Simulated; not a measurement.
# Run report: CH8OSSi2, geometry relaxation

CH8OSSi2, set up with UKS BHLYP-D4/STO-3G.

It belongs to a series of runs on one base structure; here: start relaxed.

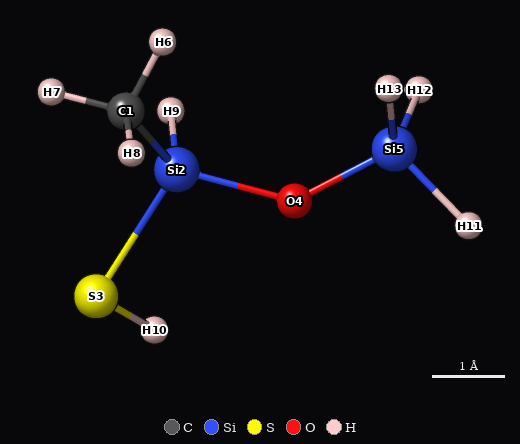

The input geometry (ball-and-stick view, seen at a tilt; atoms are numbered from 1 in the order of the input).

Outcome

| quantity | value |
| --- | --- |
| outcome | refused by the program |
| hardware | 1 CPU thread, shared host |

What went wrong

The program refused the input: “YAML parse error: error: line 22 column 7: hamiltonian.xc: unknown variant `bhlyp`, expected one of `lda`, `lda-pw`, `pw92`, `pbe`, `pbesol`, `rpbe`, `revpbe`, `blyp`, `pbe0`, `revpbe0`, `b3lyp`, `b3lyp5`, `hse06`, `wpbeh`, `hiss`, `lc_wpbe`, `cam_b3lyp`, `hf`, `r2scan`, `r2scanh`, `r2scan0`, `r2scan50` --> …”

Input
```yaml
crystal:
  periodic: [false, false, false]
  atoms:
    - { symbol: C, position_ang: [-1.8141, 0.1921, -0.5222] }
    - { symbol: Si, position_ang: [-0.4268, -0.8249, -0.0789] }
    - { symbol: S, position_ang: [-1.0894, -2.263, 1.359] }
    - { symbol: O, position_ang: [0.9171, 0.0178, 0.583] }
    - { symbol: Si, position_ang: [1.9351, 1.1634, 0.1316] }
    - { symbol: H, position_ang: [-1.5849, 0.9909, -1.2943] }
    - { symbol: H, position_ang: [-2.6572, -0.3579, -0.9381] }
    - { symbol: H, position_ang: [-2.2088, 0.8011, 0.3258] }
    - { symbol: H, position_ang: [0.0693, -1.5491, -1.2203] }
    - { symbol: H, position_ang: [0.1568, -2.7952, 1.6054] }
    - { symbol: H, position_ang: [2.7916, 1.5001, 1.3251] }
    - { symbol: H, position_ang: [2.7807, 0.6802, -0.9577] }
    - { symbol: H, position_ang: [1.1511, 2.4097, -0.3037] }
magnetization:
  spin_polarized: true
basis:
  gaussian: { orbitals: STO-3G }
hamiltonian:
  xc: bhlyp
  dispersion: d4
relax:
  f_tol: 0.02
  max_steps: 40
```

Launch command:
```bash
dft run input.yaml --threads 1 --pin off --max-ram 2048MiB --backend cpu --events-out ev --progress --plain --runs-dir out
```

Log
```
Error: YAML parse error: error: line 22 column 7: hamiltonian.xc: unknown variant `bhlyp`, expected one of `lda`, `lda-pw`, `pw92`, `pbe`, `pbesol`, `rpbe`, `revpbe`, `blyp`, `pbe0`, `revpbe0`, `b3lyp`, `b3lyp5`, `hse06`, `wpbeh`, `hiss`, `lc_wpbe`, `cam_b3lyp`, `hf`, `r2scan`, `r2scanh`, `r2scan0`, `r2scan50`
  --> <input>:22:7
   |
20 |   gaussian: { orbitals: STO-3G }
21 | hamiltonian:
22 |   xc: bhlyp
   |       ^ hamiltonian.xc: unknown variant `bhlyp`, expected one of `lda`, `lda-pw`, `pw92`, `pbe`, `pbesol`, `rpbe`, `revpbe`, `blyp`, `pbe0`, `revpbe0`, `b3lyp`, `b3lyp5`, `hse06`, `wpbeh`, `hiss`, `lc_wpbe`, `cam_b3lyp`, `hf`, `r2scan`, `r2scanh`, `r2scan0`, `r2scan50`
23 |   dispersion: d4
24 | relax:
   |
```

Cost: the BHLYP-D4/STO-3G relaxation behind this (13 atoms in its input) lasted 0.48 s of wall time on one thread (processor not recorded). The program was a development build.
